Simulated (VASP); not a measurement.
# A VASP study of GdNi (PBEsol + U): structure first, properties next, part 7 of 14

Wanted: the relaxed cell of GdNi and its properties. The start is a cell from a database of measured crystal structures.

VASP 6.6.1, plane waves and PAW; the level of theory is named at each step.

Still holding for the runs below: The k-mesh is coarse for a metal. A U on the itinerant d states of such a compound is hard to justify; it moves the bands at the Fermi level and favours large moments.

So far, largest spin moment in the PAW sphere (μB): step 2 (magnetic order: ferromagnetic) 7.01; step 3 (magnetic order: antiferromagnetic within the cell) 6.95; step 4 (magnetic order: antiferromagnetic, q = (0, 0, 1/2)) 6.96; step 6 (magnetic order: antiferromagnetic, q = (1/2, 1/2, 0)) 6.97.

### Step 8. Full relaxation (PBEsol + U)

This step: PBEsol, DFT+U (Gd f 7 eV, Ni d 3 eV), spin-polarised from a ferromagnetic start; plane waves and PAW (Gd, Ni) (VASP 6.6.1).

System of this step: GdNi. It takes space group Cmcm (No. 63, orthorhombic). Conventional cell: a = 3.778 Å, b = 10.365 Å, c = 4.221 Å, α = 90.00°, β = 90.00°, γ = 90.00°. Nearest to Gd lie 7 Ni at 2.90 to 2.99 Å. Nearest to Ni lie 2 Ni at 2.58 Å and 7 Gd at 2.90 to 2.99 Å. Farther neighbours are not listed.

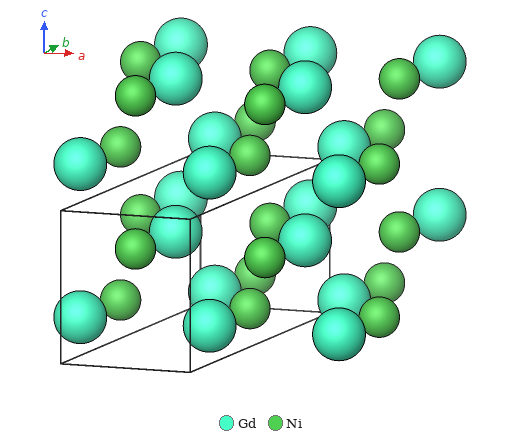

The cell of this step (gadolinium teal, nickel green). 2×1×2 conventional cells are drawn. Some periodic images of atoms are drawn too.

Properties are meant for the cell that this level of theory prefers, so cell and atoms are relaxed first (ISIF = 3) until forces and stress are small; EDIFFG sets the threshold.

INCAR

```
SYSTEM = GdNi
PREC = Accurate
ENCUT = 450
EDIFF = 1E-06
NELM = 150
ISMEAR = 1
SIGMA = 0.2
LREAL = .FALSE.
ALGO = Normal
GGA = PS
NBANDS = 44
ISPIN = 2
MAGMOM = 7.01 7.01 -0.07 -0.07
LDAU = .TRUE.
LDAUTYPE = 2
LDAUL = 3 2
LDAUU = 7 3
LDAUJ = 0 0
LDAUPRINT = 1
LASPH = .TRUE.
LMAXMIX = 6
AMIX = 0.2
BMIX = 1E-04
AMIX_MAG = 0.8
BMIX_MAG = 1E-04
LORBIT = 11
LWAVE = .FALSE.
LCHARG = .FALSE.
KPAR = 8
IBRION = 2
NSW = 60
ISIF = 3
EDIFFG = -0.01
```

POSCAR

```
GdNi
1.0
    1.8890000000     -5.1825000000      0.0000000000
    1.8890000000      5.1825000000      0.0000000000
    0.0000000000      0.0000000000      4.2210000000
Gd Ni
2 2
Direct
    0.8600000000      0.1400000000      0.2500000000
    0.1400000000      0.8600000000      0.7500000000
    0.5720000000      0.4280000000      0.2500000000
    0.4280000000      0.5720000000      0.7500000000
```

KPOINTS

```
Automatic mesh
0
Gamma
6 6 5
0 0 0
```

Potentials, in the order of the species: Gd and Ni (PBE family, release 64).

On the command line:

```
mpirun -np 8 vasp_std
```

Log:

```text
[... set-up lines as in an earlier step ...]
 entering main loop
       N       E                     dE             d eps       ncg     rms          rms(c)
DAV:   1     0.403110498595E+03    0.40311E+03   -0.17656E+04 10332   0.560E+03
DAV:   2     0.798457729609E+02   -0.32326E+03   -0.27161E+03  8648   0.461E+02
DAV:   3    -0.600663075241E+01   -0.85852E+02   -0.82154E+02  9464   0.201E+02
DAV:   4    -0.189086710246E+02   -0.12902E+02   -0.12707E+02 12760   0.804E+01
DAV:   5    -0.214836458933E+02   -0.25750E+01   -0.25651E+01 13588   0.311E+01    0.636E+01
DAV:   6    -0.325049284387E+02   -0.11021E+02   -0.13428E+01 11504   0.153E+02    0.538E+01
DAV:   7    -0.330592218850E+02   -0.55429E+00   -0.43821E+00 13032   0.273E+01    0.492E+01
DAV:   8    -0.333372248646E+02   -0.27800E+00   -0.24926E+00 12244   0.142E+01    0.350E+01
DAV:   9    -0.337206290090E+02   -0.38340E+00   -0.41748E+00 12328   0.191E+01    0.318E+01
DAV:  10    -0.333510330205E+02    0.36960E+00   -0.47805E+00 11840   0.202E+01    0.560E+00
DAV:  11    -0.331647848163E+02    0.18625E+00   -0.61221E-01 12008   0.762E+00    0.260E+00
DAV:  12    -0.331777569053E+02   -0.12972E-01   -0.13357E-01 13216   0.172E+00    0.358E+00
DAV:  13    -0.331793404679E+02   -0.15836E-02   -0.87210E-03 12368   0.511E-01    0.419E+00
DAV:  14    -0.331794402557E+02   -0.99788E-04   -0.86782E-04 13464   0.155E-01    0.406E+00
DAV:  15    -0.331796376764E+02   -0.19742E-03   -0.32152E-03 11688   0.479E-01    0.243E+00
DAV:  16    -0.331774282058E+02    0.22095E-02   -0.40441E-03 12856   0.670E-01    0.769E-01
DAV:  17    -0.331774495334E+02   -0.21328E-04   -0.15499E-03 13000   0.218E-01    0.450E-01
DAV:  18    -0.331774336301E+02    0.15903E-04   -0.26167E-04 12528   0.125E-01    0.339E-01
DAV:  19    -0.331774686896E+02   -0.35060E-04   -0.33601E-04 12356   0.134E-01    0.171E-01
DAV:  20    -0.331774608392E+02    0.78504E-05   -0.67060E-05 13096   0.930E-02    0.109E-01
DAV:  21    -0.331774615368E+02   -0.69756E-06   -0.17156E-05 11752   0.312E-02    0.597E-02
DAV:  22    -0.331774616863E+02   -0.14951E-06   -0.28919E-06  6764   0.164E-02
   1 F= -.33177462E+02 E0= -.33178626E+02  d E =-.331775E+02  mag=    14.8608
 curvature:   0.00 expect dE= 0.000E+00 dE for cont linesearch  0.000E+00
 trial: gam= 0.00000 g(F)=  0.826E-02 g(S)=  0.224E+00 ort = 0.000E+00 (trialstep = 0.100E+01)
 search vector abs. value=  0.233E+00
 bond charge predicted
       N       E                     dE             d eps       ncg     rms          rms(c)
DAV:   1    -0.448443242681E+02   -0.11667E+02   -0.11399E+02 10956   0.114E+02    0.581E+01
DAV:   2    -0.438145835654E+02    0.10297E+01   -0.99231E+01 10240   0.119E+02    0.348E+01
DAV:   3    -0.345149257498E+02    0.92997E+01   -0.18361E+01 12012   0.928E+01    0.415E+01
DAV:   4    -0.342749082725E+02    0.24002E+00   -0.25167E+00 12772   0.144E+01    0.402E+01
DAV:   5    -0.342784428147E+02   -0.35345E-02   -0.36008E-01 13416   0.559E+00    0.323E+01
DAV:   6    -0.336408975709E+02    0.63755E+00   -0.60604E-01 12396   0.152E+01    0.189E+01
DAV:   7    -0.332895970496E+02    0.35130E+00   -0.90756E-01 12552   0.150E+01    0.100E+01
DAV:   8    -0.333012480274E+02   -0.11651E-01   -0.66904E-01 13336   0.786E+00    0.963E+00
DAV:   9    -0.332687640139E+02    0.32484E-01   -0.24239E-01 13496   0.362E+00    0.395E+00
DAV:  10    -0.332424294662E+02    0.26335E-01   -0.71913E-02 13404   0.366E+00    0.865E+00
DAV:  11    -0.332370599272E+02    0.53695E-02   -0.60669E-02 12692   0.213E+00    0.255E+00
DAV:  12    -0.332352879927E+02    0.17719E-02   -0.20629E-02 13176   0.877E-01    0.217E+00
DAV:  13    -0.332348620423E+02    0.42595E-03   -0.12620E-02 12080   0.926E-01    0.184E+00
DAV:  14    -0.332350930031E+02   -0.23096E-03   -0.62783E-03 13680   0.652E-01    0.744E-01
DAV:  15    -0.332353443925E+02   -0.25139E-03   -0.19692E-03 12784   0.220E-01    0.870E-01
DAV:  16    -0.332353669438E+02   -0.22551E-04   -0.13826E-04 13656   0.961E-02    0.414E-01
DAV:  17    -0.332353711413E+02   -0.41975E-05   -0.19465E-05 11792   0.299E-02    0.278E-01
DAV:  18    -0.332354209050E+02   -0.49764E-04   -0.16063E-05  9696   0.457E-02    0.106E-01
DAV:  19    -0.332354264421E+02   -0.55370E-05   -0.21860E-05 10896   0.655E-02    0.140E-01
DAV:  20    -0.332354279001E+02   -0.14580E-05   -0.77031E-06 10264   0.161E-02    0.628E-02
DAV:  21    -0.332354267656E+02    0.11345E-05   -0.63999E-06  8080   0.405E-02    0.520E-02
DAV:  22    -0.332354267211E+02    0.44480E-07   -0.15912E-06  4836   0.153E-02
   2 F= -.33235427E+02 E0= -.33236043E+02  d E =-.579650E-01  mag=    14.8641
[... from here on, the cycles between the ionic steps are left out ...]
   3 F= -.33257884E+02 E0= -.33258699E+02  d E =-.804223E-01  mag=    14.8672
   4 F= -.33257841E+02 E0= -.33258648E+02  d E =-.803791E-01  mag=    14.8671
   5 F= -.33258320E+02 E0= -.33259162E+02  d E =-.479191E-03  mag=    14.8671
   6 F= -.33258737E+02 E0= -.33259607E+02  d E =-.895792E-03  mag=    14.8663
   7 F= -.33258595E+02 E0= -.33259433E+02  d E =-.754301E-03  mag=    14.8628
   8 F= -.33258829E+02 E0= -.33259700E+02  d E =-.988372E-03  mag=    14.8651
   9 F= -.33259062E+02 E0= -.33259945E+02  d E =-.232736E-03  mag=    14.8661
  10 F= -.33259067E+02 E0= -.33259949E+02  d E =-.237546E-03  mag=    14.8658
  11 F= -.33259055E+02 E0= -.33259939E+02  d E =-.226126E-03  mag=    14.8660
  12 F= -.33259151E+02 E0= -.33260027E+02  d E =-.957133E-04  mag=    14.8667
  13 F= -.33258817E+02 E0= -.33259667E+02  d E =0.238078E-03  mag=    14.8685
  14 F= -.33259136E+02 E0= -.33260004E+02  d E =-.808163E-04  mag=    14.8675
  15 F= -.33259154E+02 E0= -.33260025E+02  d E =-.984121E-04  mag=    14.8674
  16 F= -.33259160E+02 E0= -.33260035E+02  d E =-.104586E-03  mag=    14.8672
 curvature:  -2.47 expect dE=-0.862E-04 dE for cont linesearch -0.124E-04
 ZBRENT: bisectioning
 opt :   1.2238  next Energy=   -33.259168 (dE=-0.112E-03)
 bond charge predicted
       N       E                     dE             d eps       ncg     rms          rms(c)
DAV:   1    -0.332592285995E+02   -0.69178E-04   -0.15045E-03 10476   0.197E+00    0.227E-01
DAV:   2    -0.332592272548E+02    0.13447E-05   -0.54771E-04 11432   0.273E-01    0.145E-01
DAV:   3    -0.332591987178E+02    0.28537E-04   -0.10337E-04 12924   0.175E-01    0.729E-02
DAV:   4    -0.332591805331E+02    0.18185E-04   -0.61368E-05 11408   0.142E-01    0.569E-02
DAV:   5    -0.332591678713E+02    0.12662E-04   -0.30330E-05 12672   0.107E-01    0.448E-02
DAV:   6    -0.332591638363E+02    0.40350E-05   -0.66302E-06  9632   0.493E-02    0.310E-02
DAV:   7    -0.332591601929E+02    0.36433E-05   -0.12662E-06  4948   0.479E-02    0.231E-02
DAV:   8    -0.332591568944E+02    0.32985E-05   -0.45816E-06  8384   0.806E-02    0.153E-02
DAV:   9    -0.332591568594E+02    0.34996E-07   -0.33000E-06  7100   0.291E-02
  17 F= -.33259157E+02 E0= -.33260033E+02  d E =-.101590E-03  mag=    14.8669
 curvature:  -1.54 expect dE=-0.725E-04 dE for cont linesearch -0.279E-07
 trial: gam=-0.09970 g(F)=  0.612E-05 g(S)=  0.410E-04 ort =-0.258E-05 (trialstep = 0.106E+01)
 search vector abs. value=  0.512E-04
 reached required accuracy - stopping structural energy minimisation
```

The job ended after 11 min (8 MPI ranks of Intel Xeon 6975P-C (Granite Rapids), shared host; peak memory 3.2 GiB).

Parts of OUTCAR (step 8):

```text
   k-points           NKPTS =     39   k-points in BZ     NKDIM =     39   number of bands    NBANDS=     44

   NELECT =      56.0000    total number of electrons

atom =   1  type =  1  l = 3

 onsite density matrix

spin component  1

  0.9904 -0.0000  0.0002 -0.0000 -0.0000 -0.0000 -0.0000
 -0.0000  0.9905  0.0000  0.0000 -0.0000  0.0000  0.0000
  0.0002  0.0000  0.9903 -0.0000 -0.0000  0.0000 -0.0000
 -0.0000  0.0000 -0.0000  0.9908  0.0000 -0.0003  0.0000
 -0.0000 -0.0000 -0.0000  0.0000  0.9903 -0.0000 -0.0001
 -0.0000  0.0000  0.0000 -0.0003 -0.0000  0.9906  0.0000
 -0.0000  0.0000 -0.0000  0.0000 -0.0001  0.0000  0.9904

spin component  2

  0.0025  0.0000  0.0006  0.0000  0.0000  0.0000  0.0000
  0.0000  0.0030  0.0000  0.0000  0.0000 -0.0000  0.0000
  0.0006  0.0000  0.0023  0.0000 -0.0000  0.0000  0.0000
  0.0000  0.0000  0.0000  0.0023 -0.0000 -0.0005  0.0000
  0.0000  0.0000 -0.0000 -0.0000  0.0032  0.0000  0.0006
  0.0000 -0.0000  0.0000 -0.0005  0.0000  0.0033  0.0000
  0.0000  0.0000  0.0000  0.0000  0.0006  0.0000  0.0028

 occupancies and eigenvectors

  o =  0.0018  v =  0.0000  0.0000  0.0000  0.0000  0.0000  0.0000  0.0000  0.6355 -0.0000 -0.7721 -0.0000 -0.0000 -0.0000  0.0000      0.0000  0.0000  0.0000  0.0000  0.0000  0.0000  0.0000  0.0000  0.0000  0.0000  0.0000  0.0000  0.0000  0.0000
  o =  0.0022  v =  0.0000  0.0000  0.0000  0.0000  0.0000  0.0000  0.0000  0.0000 -0.0000  0.0000 -0.9255  0.0000 -0.3787 -0.0000      0.0000  0.0000  0.0000  0.0000  0.0000  0.0000  0.0000  0.0000  0.0000  0.0000  0.0000  0.0000  0.0000  0.0000
  o =  0.0024  v =  0.0000  0.0000  0.0000  0.0000  0.0000  0.0000  0.0000  0.0000  0.0000 -0.0000  0.0000  0.6124  0.0000 -0.7905      0.0000  0.0000  0.0000  0.0000  0.0000  0.0000  0.0000  0.0000  0.0000  0.0000  0.0000  0.0000  0.0000  0.0000
  o =  0.0030  v =  0.0000  0.0000  0.0000  0.0000  0.0000  0.0000  0.0000  0.0000  1.0000  0.0000 -0.0000 -0.0000 -0.0000  0.0000      0.0000  0.0000  0.0000  0.0000  0.0000  0.0000  0.0000  0.0000  0.0000  0.0000  0.0000  0.0000  0.0000  0.0000
  o =  0.0030  v =  0.0000  0.0000  0.0000  0.0000  0.0000  0.0000  0.0000  0.7721 -0.0000  0.6355  0.0000 -0.0000 -0.0000  0.0000      0.0000  0.0000  0.0000  0.0000  0.0000  0.0000  0.0000  0.0000  0.0000  0.0000  0.0000  0.0000  0.0000  0.0000
  o =  0.0035  v =  0.0000  0.0000  0.0000  0.0000  0.0000  0.0000  0.0000 -0.0000 -0.0000 -0.0000  0.3787  0.0000 -0.9255  0.0000      0.0000  0.0000  0.0000  0.0000  0.0000  0.0000  0.0000  0.0000  0.0000  0.0000  0.0000  0.0000  0.0000  0.0000
  o =  0.0036  v =  0.0000  0.0000  0.0000  0.0000  0.0000  0.0000  0.0000 -0.0000  0.0000 -0.0000  0.0000 -0.7905 -0.0000 -0.6124      0.0000  0.0000  0.0000  0.0000  0.0000  0.0000  0.0000  0.0000  0.0000  0.0000  0.0000  0.0000  0.0000  0.0000
  o =  0.9901  v = -0.6162 -0.0000  0.7876  0.0000  0.0000 -0.0000  0.0000  0.0000  0.0000  0.0000  0.0000  0.0000  0.0000  0.0000      0.0000  0.0000  0.0000  0.0000  0.0000  0.0000  0.0000  0.0000  0.0000  0.0000  0.0000  0.0000  0.0000  0.0000
  o =  0.9902  v = -0.0000  0.0000  0.0000 -0.0000 -0.9188 -0.0000 -0.3948  0.0000  0.0000  0.0000  0.0000  0.0000  0.0000  0.0000      0.0000  0.0000  0.0000  0.0000  0.0000  0.0000  0.0000  0.0000  0.0000  0.0000  0.0000  0.0000  0.0000  0.0000
  o =  0.9904  v =  0.0000  0.0000 -0.0000 -0.5846 -0.0000 -0.8113  0.0000  0.0000  0.0000  0.0000  0.0000  0.0000  0.0000  0.0000      0.0000  0.0000  0.0000  0.0000  0.0000  0.0000  0.0000  0.0000  0.0000  0.0000  0.0000  0.0000  0.0000  0.0000
  o =  0.9904  v =  0.0000 -0.0000  0.0000  0.0000 -0.3948  0.0000  0.9188  0.0000  0.0000  0.0000  0.0000  0.0000  0.0000  0.0000      0.0000  0.0000  0.0000  0.0000  0.0000  0.0000  0.0000  0.0000  0.0000  0.0000  0.0000  0.0000  0.0000  0.0000
[...]
atom =   4  type =  2  l = 2

 onsite density matrix

spin component  1

spin component  2

  0.8777  0.0000  0.0000  0.0000 -0.0000
  0.0000  0.8438 -0.0000 -0.0000  0.0000
  0.0000 -0.0000  0.8615  0.0000  0.0200
  0.0000 -0.0000  0.0000  0.8931 -0.0000
 -0.0000  0.0000  0.0200 -0.0000  0.8610

 occupancies and eigenvectors

  o =  0.8056  v =  0.0000 -1.0000  0.0000  0.0000 -0.0000  0.0000  0.0000  0.0000  0.0000  0.0000      0.0000  0.0000  0.0000  0.0000  0.0000  0.0000  0.0000  0.0000  0.0000  0.0000
  o =  0.8270  v =  0.0000  0.0000  0.6165 -0.0000 -0.7874  0.0000  0.0000  0.0000  0.0000  0.0000      0.0000  0.0000  0.0000  0.0000  0.0000  0.0000  0.0000  0.0000  0.0000  0.0000
  o =  0.8413  v =  0.0000  0.0000  0.0000  0.0000  0.0000  0.0000  0.0000 -0.7028  0.0000  0.7113      0.0000  0.0000  0.0000  0.0000  0.0000  0.0000  0.0000  0.0000  0.0000  0.0000
  o =  0.8438  v =  0.0000  0.0000  0.0000  0.0000  0.0000  0.0000  1.0000  0.0000  0.0000 -0.0000      0.0000  0.0000  0.0000  0.0000  0.0000  0.0000  0.0000  0.0000  0.0000  0.0000
  o =  0.8661  v =  1.0000  0.0000  0.0000  0.0000  0.0000  0.0000  0.0000  0.0000  0.0000  0.0000      0.0000  0.0000  0.0000  0.0000  0.0000  0.0000  0.0000  0.0000  0.0000  0.0000
  o =  0.8669  v =  0.0000 -0.0000  0.7874 -0.0000  0.6165  0.0000  0.0000  0.0000  0.0000  0.0000      0.0000  0.0000  0.0000  0.0000  0.0000  0.0000  0.0000  0.0000  0.0000  0.0000
  o =  0.8749  v =  0.0000 -0.0000 -0.0000 -1.0000 -0.0000  0.0000  0.0000  0.0000  0.0000  0.0000      0.0000  0.0000  0.0000  0.0000  0.0000  0.0000  0.0000  0.0000  0.0000  0.0000
  o =  0.8777  v =  0.0000  0.0000  0.0000  0.0000  0.0000  1.0000  0.0000  0.0000  0.0000  0.0000      0.0000  0.0000  0.0000  0.0000  0.0000  0.0000  0.0000  0.0000  0.0000  0.0000
  o =  0.8813  v =  0.0000  0.0000  0.0000  0.0000  0.0000  0.0000  0.0000 -0.7113 -0.0000 -0.7028      0.0000  0.0000  0.0000  0.0000  0.0000  0.0000  0.0000  0.0000  0.0000  0.0000
  o =  0.8931  v =  0.0000  0.0000  0.0000  0.0000  0.0000  0.0000 -0.0000 -0.0000  1.0000 -0.0000      0.0000  0.0000  0.0000  0.0000  0.0000  0.0000  0.0000  0.0000  0.0000  0.0000

 E-fermi :   5.1233

 spin component 1
 k-point     1 :       0.0000    0.0000    0.0000
  band No.  band energies     occupation
    ...
     30       3.2535      1.00000
     31       3.4383      1.00000
     32       3.4774      1.00000
     33       3.6182      1.00000
     34       3.8957      1.00000
     35       5.8251     -0.00000
     36       5.9892     -0.00000
     37       6.0919     -0.00000
     38       6.8494     -0.00000
     39       7.1779     -0.00000
    ...

 k-point     2 :       0.1667   -0.0000    0.0000
  band No.  band energies     occupation
    ...
     31       3.3504      1.00000
     32       3.4839      1.00000
     33       3.7005      1.00000
     34       3.8244      1.00000
     35       4.9846      0.95745
     36       5.4817     -0.01474
     37       6.1877     -0.00000
     38       6.8762     -0.00000
     39       6.9980     -0.00000
     40       7.6733     -0.00000
    ...

  Total       -0.0274180     -0.0399311     -0.0323923      0.0000000     -0.0000000      0.0000000
  in kB       -0.5632601     -0.8203228     -0.6654487      0.0000000     -0.0000000      0.0000000
  external PRESSURE =      -0.6830105 kB  Pullay stress =       0.0000000 kB

 POSITION                                       TOTAL-FORCE (eV/Angst)
 -----------------------------------------------------------------------------------
      1.85870     -3.69958      1.02504         0.000000     -0.006294     -0.000000
      1.85870      3.69958      3.07513         0.000000      0.006294      0.000000
      1.85870     -0.73638      1.02504         0.000000      0.004880      0.000000
      1.85870      0.73638      3.07513         0.000000     -0.004880     -0.000000
 -----------------------------------------------------------------------------------
    total drift:                               -0.000000     -0.000000      0.000000

  FREE ENERGIE OF THE ION-ELECTRON SYSTEM (eV)
  ---------------------------------------------------
  free  energy   TOTEN  =       -33.2591568594 eV

  energy  without entropy=      -33.2617845915  energy(sigma->0) =      -33.26003277

 reached required accuracy - stopping structural energy minimisation

 magnetization (x)
# of ion       s       p       d       f       tot
--------------------------------------------------
    1        0.007  -0.056   0.155   6.909   7.015
    2        0.007  -0.056   0.155   6.909   7.015
    3       -0.004   0.049  -0.097   0.000  -0.052
    4       -0.004   0.049  -0.097   0.000  -0.052
--------------------------------------------------
tot          0.006  -0.014   0.116  13.818  13.926

[... 7 parts as in an earlier step ...]

[... 14 further parts left out ...]
```

CONTCAR:

```
GdNi
   1.00000000000000
     1.8587025172940990   -5.1167654887441083   -0.0000000000000000
     1.8587025172940990    5.1167654887441083    0.0000000000000000
     0.0000000000000000   -0.0000000000000000    4.1001703677816783
  Gd              Ni
     2     2
Direct
     0.8615151439712013    0.1384848560287988    0.2500000000000000
     0.1384848560287988    0.8615151439712013    0.7500000000000000
     0.5719578320440225    0.4280421679559775    0.2500000000000000
     0.4280421679559775    0.5719578320440225    0.7500000000000000
```

The magnetic order is the lowest of the few collinear ones that converged above; longer or canted patterns were not tried. The run keeps the 8 symmetry operations of its start, so it cannot find a distortion of lower symmetry.

The steps of the relaxation:

```csv
step,energy less that of the first step (eV),largest force (eV/Å),pressure (GPa),volume (Å³)
1,0.0000,0.2712,-4.81,82.65
2,-0.0580,0.0915,2.93,75.44
3,-0.0804,0.0556,-0.01,77.80
4,-0.0804,0.0505,0.12,77.70
5,-0.0809,0.0269,0.15,77.74
6,-0.0813,0.0106,0.11,77.79
7,-0.0811,0.0726,0.10,77.89
8,-0.0814,0.0240,0.09,77.82
9,-0.0816,0.0056,-0.06,78.00
10,-0.0816,0.0031,0.11,78.02
11,-0.0816,0.0026,-0.12,78.05
12,-0.0817,0.0067,-0.14,78.00
13,-0.0814,0.0293,0.11,77.84
14,-0.0817,0.0147,-0.07,77.94
15,-0.0817,0.0122,-0.05,77.96
16,-0.0817,0.0088,-0.05,77.98
17,-0.0817,0.0063,-0.07,77.99
```

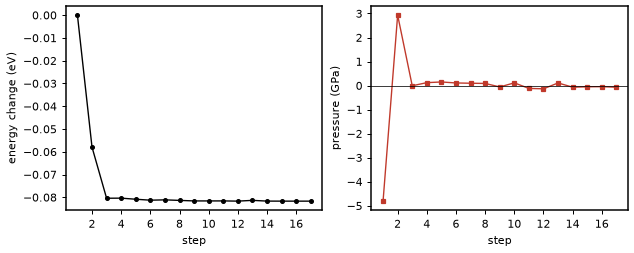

Energy and pressure along the relaxation.

```csv
"conventional cell, symmetrised",before,after,change
a (Å),3.778,3.717,-1.6 %
b (Å),10.365,10.234,-1.3 %
c (Å),4.221,4.100,-2.9 %
volume (Å³/atom),20.66,19.50,-5.6 %
```

The atoms that moved most (Å, as changes of fractional coordinates times the final cell):

```csv
atom,dx,dy,dz,length
Gd1,0.000,-0.016,0.000,0.016
Gd2,0.000,0.016,0.000,0.016
```

Final coordinates:

```
Gd Ni
1.0
     1.85870   -5.11677    0.00000
     1.85870    5.11677    0.00000
     0.00000    0.00000    4.10017
Gd Ni
2 2
Direct
  0.86152 0.13848 0.25000
  0.13848 0.86152 0.75000
  0.57196 0.42804 0.25000
  0.42804 0.57196 0.75000
```

This step gave:

* electrons: 56
* bands: 44
* irreducible k-points: 39
* free energy (TOTEN): -33.26 eV
* energy at zero smearing: -33.26 eV
* Fermi energy: 5.123 eV
* pressure: -0.06830 GPa
* moment of the cell, from the last line of the log: 14.87 μB
* SCF cycles over all ionic steps: 220

Spin moment in the PAW sphere by atom:

```csv
atom,spin moment in the PAW sphere (μB)
Gd1,7.01
Gd2,7.01
Ni3,-0.05
Ni4,-0.05
```

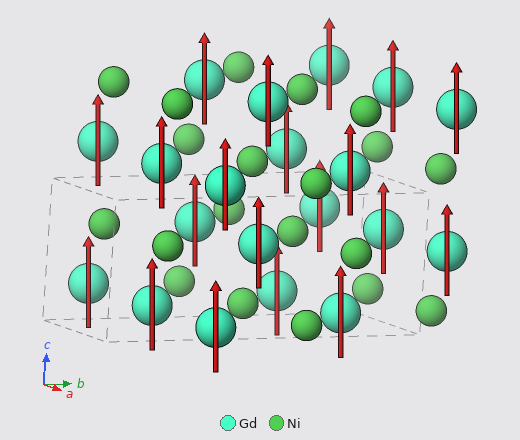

Spin moment in the PAW sphere as arrows, the longest 7.01 μB. Up and down stand for the sign. Arrows give size and sign along the axis of quantisation, drawn up and down the page. 2×1×2 conventional cells are drawn. Some periodic images of atoms are drawn too.

It ends with a largest force of 0.006 eV/Å and a pressure of -0.07 GPa.

(Part 7 of 14 ends here.)

[Lines on the potential files, build, host, timing and source positions are cut from VASP's logs without a mark.]

[Logs are printed without paths, hosts, clocks, repeated set-up lines and the standing remarks that a program may print on its own settings, such as how far it seeks lower states.]

[Hosts, paths, dates, database ids (printed as entryN), source tags and the programs' standing remarks are cut or masked in the printed files.]

[A measured line is paired with the nearest computed mode of its activity, which favours agreement.]

[In band tables of VASP the shares of atoms and orbitals are scaled to a sum of 1 inside the atoms' spheres.]
